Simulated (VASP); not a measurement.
## How a change of volume changes AlN (P6_3mc)

Strain engineering needs slopes: what does a change of volume do to the lattice and the band edges of AlN?

Method: LDA; plane waves and PAW (Al, N), in the first sound run; inputs show where later runs differ, in VASP 6.6.1.

### Step 1. Set-up

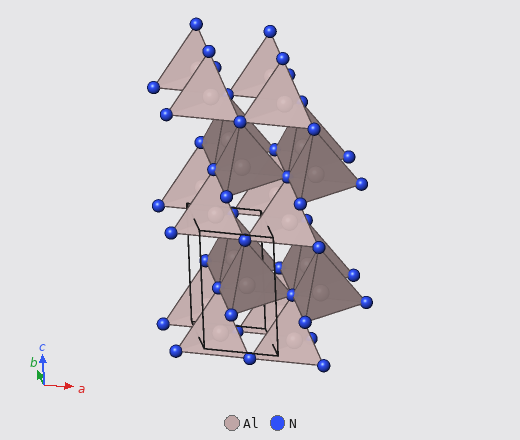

The cell as given, slightly off an axis (aluminium light grey, nitrogen blue). 2×2×2 cells are drawn. Some periodic images of atoms are drawn too.

Coordinates:

```cif
data_structure
_symmetry_space_group_name_H-M 'P6_3mc'
_symmetry_Int_Tables_number 186
_cell_length_a 3.1120
_cell_length_b 3.1120
_cell_length_c 4.9820
_cell_angle_alpha 90.000
_cell_angle_beta 90.000
_cell_angle_gamma 120.000
_cell_volume 41.78
loop_
_atom_site_label
_atom_site_type_symbol
_atom_site_symmetry_multiplicity
_atom_site_Wyckoff_symbol
_atom_site_fract_x
_atom_site_fract_y
_atom_site_fract_z
_atom_site_occupancy
Al1 Al 2 b 0.33333 0.66667 0.00000 1
N1 N 2 b 0.33333 0.66667 0.38200 1
```

### Step 2. Relax the crystal, LDA

The series starts from the cell that this level prefers, so that zero strain is near zero stress.

This step took 2 runs in a row; the last is shown.

Level: LDA; plane waves and PAW (Al, N).

The input, INCAR:

```
SYSTEM = AlN
PREC = Accurate
ENCUT = 600
EDIFF = 1E-07
NELM = 120
ISMEAR = 0
SIGMA = 0.02
LREAL = .FALSE.
ALGO = Normal
GGA = CA
NBANDS = 14
LASPH = .TRUE.
LORBIT = 11
LWAVE = .FALSE.
LCHARG = .FALSE.
KPAR = 16
IBRION = 2
NSW = 40
ISIF = 3
EDIFFG = -0.005
POTIM = 0.4
```

The input, POSCAR:

```
AlN
1.0
    3.0912639852      0.0000000000      0.0000000000
   -1.5456319926      2.6771131414      0.0000000000
    0.0000000000      0.0000000000      4.9485548541
Al N
2 2
Direct
    0.3333333333      0.6666666667      0.0000688485
    0.6666666667      0.3333333333      0.5000688485
    0.3333333333      0.6666666667      0.3819311515
    0.6666666667      0.3333333333      0.8819311515
```

The input, KPOINTS:

```
Automatic mesh
0
Gamma
11 11 6
0 0 0
```

Potentials, in the order of the species: Al and N (LDA family, release 64).

Command:

```sh
> mpirun -np 16 vasp_std
```

The program printed:

```text
[banner, memory and clock lines left out]
running   16 mpi-ranks, on    1 nodes
[...]
|                                                                             |
|           W    W    AA    RRRRR   N    N  II  N    N   GGGG   !!!           |
|           W    W   A  A   R    R  NN   N  II  NN   N  G    G  !!!           |
|           W    W  A    A  R    R  N N  N  II  N N  N  G       !!!           |
|           W WW W  AAAAAA  RRRRR   N  N N  II  N  N N  G  GGG   !            |
|           WW  WW  A    A  R   R   N   NN  II  N   NN  G    G                |
|           W    W  A    A  R    R  N    N  II  N    N   GGGG   !!!           |
|                                                                             |
|     For optimal performance we recommend to set                             |
|       NCORE = 2 up to number-of-cores-per-socket                            |
|     NCORE specifies how many cores store one orbital (NPAR=cpu/NCORE).      |
|     This setting can greatly improve the performance of VASP for DFT.       |
[...]
|     Unfortunately you need to use the default for GW and RPA                |
|     calculations (for HF NCORE is supported but not extensively tested      |
|     yet).                                                                   |
|                                                                             |

 LDA part: xc-table for (Slater(with rela. corr.)+CA(PZ))
 , standard interpolation
 POSCAR, INCAR and KPOINTS ok, starting setup
[...]
entering main loop
       N       E                     dE             d eps       ncg     rms          rms(c)
DAV:   1     0.463810183019E+02    0.46381E+02   -0.82335E+03  1792   0.115E+03
DAV:   2    -0.343125613737E+02   -0.80694E+02   -0.73642E+02  2496   0.202E+02
DAV:   3    -0.379544506735E+02   -0.36419E+01   -0.36274E+01  2416   0.453E+01
DAV:   4    -0.379762116795E+02   -0.21761E-01   -0.21759E-01  2008   0.425E+00
[...]
DAV:  12    -0.328425658040E+02    0.66729E-06   -0.23214E-06  2188   0.120E-02    0.491E-03
DAV:  13    -0.328425656356E+02    0.16840E-06   -0.90417E-07  2398   0.726E-03    0.104E-03
DAV:  14    -0.328425656375E+02   -0.18945E-08   -0.14421E-08  1232   0.108E-03
   1 F= -.32842566E+02 E0= -.32842566E+02  d E =-.328426E+02
[...]
reached required accuracy - stopping structural energy minimisation
```

The job ended after 8.8 s (16 MPI ranks of AMD EPYC 7R43, shared host; peak memory 2.5 GiB).

Lines that name or quote the potential files are left out of all logs, and their timing lines are given in words.

OUTCAR, selected parts (step 2):

```text
  Total       -0.0051284     -0.0051284     -0.0047196      0.0000000     -0.0000000      0.0000000
  in kB       -0.2006389     -0.2006389     -0.1846425      0.0000000     -0.0000000      0.0000000
  external PRESSURE =      -0.1953068 kB  Pullay stress =       0.0000000 kB

 POSITION                                       TOTAL-FORCE (eV/Angst)
 -----------------------------------------------------------------------------------
     -0.00000      1.78474      0.00034         0.000000      0.000000     -0.004082
      1.54563      0.89237      2.47462         0.000000      0.000000     -0.004082
     -0.00000      1.78474      1.89001        -0.000000     -0.000000      0.004082
      1.54563      0.89237      4.36428         0.000000      0.000000      0.004082
 -----------------------------------------------------------------------------------
    total drift:                               -0.000000      0.000000     -0.000575

  FREE ENERGIE OF THE ION-ELECTRON SYSTEM (eV)
  ---------------------------------------------------
  free  energy   TOTEN  =       -32.8425656375 eV

  energy  without entropy=      -32.8425656375  energy(sigma->0) =      -32.84256564

 reached required accuracy - stopping structural energy minimisation

[... 3 further parts left out ...]
[key lines of the parts left out:]
E-fermi :   6.2096
```

Read from the output:

| Property | Result |
| --- | --- |
| energy(sigma→0) of the program | -32.8426 eV |
| stress, compression positive | xx, yy, zz -0.02, -0.02, -0.02 GPa |
| volume | 40.953 Å³ |
| ionic steps | 1 |

### Step 3. Relax at fixed volume, LDA

One member in full: the volume is scaled by 0.99, and shape and atoms relax at that volume.

Level: LDA; plane waves and PAW (Al, N).

Edit INCAR of step 2 so:

```diff
@@ -15,7 +15,7 @@
 LCHARG = .FALSE.
-KPAR = 16
+KPAR = 4
 IBRION = 2
 NSW = 40
-ISIF = 3
-EDIFFG = -0.005
+ISIF = 4
+EDIFFG = -0.004
 POTIM = 0.4
```

The input, POSCAR:

```
AlN
1.0
    3.0809252324      0.0000000000      0.0000000000
   -1.5404626162      2.6681595189      0.0000000000
    0.0000000000      0.0000000000      4.9320043798
Al N
2 2
Direct
    0.3333333333      0.6666666667      0.0000688485
    0.6666666667      0.3333333333      0.5000688485
    0.3333333333      0.6666666667      0.3819311515
    0.6666666667      0.3333333333      0.8819311515
```

KPOINTS is that of step 2.

Command:

```sh
> mpirun -np 4 vasp_std
```

The program printed:

```text
[banner, memory and clock lines left out]
running    4 mpi-ranks, on    1 nodes
[...]
LDA part: xc-table for (Slater(with rela. corr.)+CA(PZ))
 , standard interpolation
 POSCAR, INCAR and KPOINTS ok, starting setup
[...]
entering main loop
       N       E                     dE             d eps       ncg     rms          rms(c)
DAV:   1     0.454860370192E+02    0.45486E+02   -0.81101E+03  1792   0.115E+03
DAV:   2    -0.342897251263E+02   -0.79776E+02   -0.73702E+02  2544   0.203E+02
DAV:   3    -0.379964718426E+02   -0.37067E+01   -0.36922E+01  2374   0.453E+01
DAV:   4    -0.380188522681E+02   -0.22380E-01   -0.22378E-01  2020   0.426E+00
[...]
DAV:  12    -0.328394152797E+02    0.61690E-06   -0.22445E-06  2194   0.119E-02    0.504E-03
DAV:  13    -0.328394151041E+02    0.17561E-06   -0.90052E-07  2368   0.724E-03    0.899E-04
DAV:  14    -0.328394151068E+02   -0.26796E-08   -0.15413E-08  1286   0.110E-03
   1 F= -.32839415E+02 E0= -.32839415E+02  d E =-.328394E+02
[...]
N       E                     dE             d eps       ncg     rms          rms(c)
DAV:   1    -0.328394342748E+02   -0.19171E-04   -0.10249E-03  1828   0.264E-01    0.109E-02
DAV:   2    -0.328394321647E+02    0.21101E-05   -0.92563E-06  2404   0.249E-02    0.626E-03
DAV:   3    -0.328394306800E+02    0.14847E-05   -0.19788E-06  2260   0.106E-02    0.509E-04
DAV:   4    -0.328394306844E+02   -0.43502E-08   -0.97052E-08  1462   0.249E-03
   2 F= -.32839431E+02 E0= -.32839431E+02  d E =-.155776E-04
 trial-energy change:   -0.000016  1 .order   -0.000016   -0.000020   -0.000012
 step:   2.3353(harm=  2.3353)  dis= 0.00077  next Energy=   -32.839439 (dE=-0.236E-04)
[...]
N       E                     dE             d eps       ncg     rms          rms(c)
DAV:   1    -0.328394445543E+02   -0.13874E-04   -0.18307E-03  1804   0.353E-01    0.145E-02
DAV:   2    -0.328394407754E+02    0.37789E-05   -0.16639E-05  2416   0.333E-02    0.836E-03
DAV:   3    -0.328394381134E+02    0.26620E-05   -0.35341E-06  2266   0.142E-02    0.687E-04
DAV:   4    -0.328394381219E+02   -0.85013E-08   -0.18620E-07  1842   0.335E-03
   3 F= -.32839438E+02 E0= -.32839438E+02  d E =-.230151E-04
[...]
reached required accuracy - stopping structural energy minimisation
```

The job ended after 30 s (4 MPI ranks; peak memory 0.58 GiB; 1.7 min of CPU time).

OUTCAR, selected parts (step 3):

```text
  Total        0.5434975      0.5434975      0.5371306      0.0000000     -0.0000000      0.0000000
  in kB       21.4778960     21.4778960     21.2262895      0.0000000     -0.0000000      0.0000000
  external PRESSURE =      21.3940271 kB  Pullay stress =       0.0000000 kB

 POSITION                                       TOTAL-FORCE (eV/Angst)
 -----------------------------------------------------------------------------------
     -0.00000      1.77927      4.92880         0.000000     -0.000000      0.001060
      1.54090      0.88964      2.46419         0.000000     -0.000000      0.001060
     -0.00000      1.77927      1.88339        -0.000000      0.000000     -0.001060
      1.54090      0.88964      4.34800        -0.000000      0.000000     -0.001060
 -----------------------------------------------------------------------------------
    total drift:                               -0.000000      0.000000     -0.000880

  FREE ENERGIE OF THE ION-ELECTRON SYSTEM (eV)
  ---------------------------------------------------
  free  energy   TOTEN  =       -32.8394381219 eV

  energy  without entropy=      -32.8394381219  energy(sigma->0) =      -32.83943812

[... 2 parts as in an earlier step ...]

[... 2 further parts left out ...]
[key lines of the parts left out:]
E-fermi :   6.3316
```

Numbers from this step:

| Item | Value |
| --- | --- |
| energy(sigma→0) of the program | -32.8394 eV |
| stress, compression positive | xx, yy, zz 2.15, 2.15, 2.12 GPa |
| ionic steps | 3 |

[end of part 1 of 3]

[Lines on the potential files, build, host, timing and source positions are cut from VASP's logs without a mark.]

[Logs are printed without paths, hosts, clocks, repeated set-up lines and the standing remarks that a program may print on its own settings, such as how far it seeks lower states.]

[Hosts, paths, dates, database ids (printed as entryN), source tags and the programs' standing remarks are cut or masked in the printed files.]

[In band tables of VASP the shares of atoms and orbitals are scaled to a sum of 1 inside the atoms' spheres.]
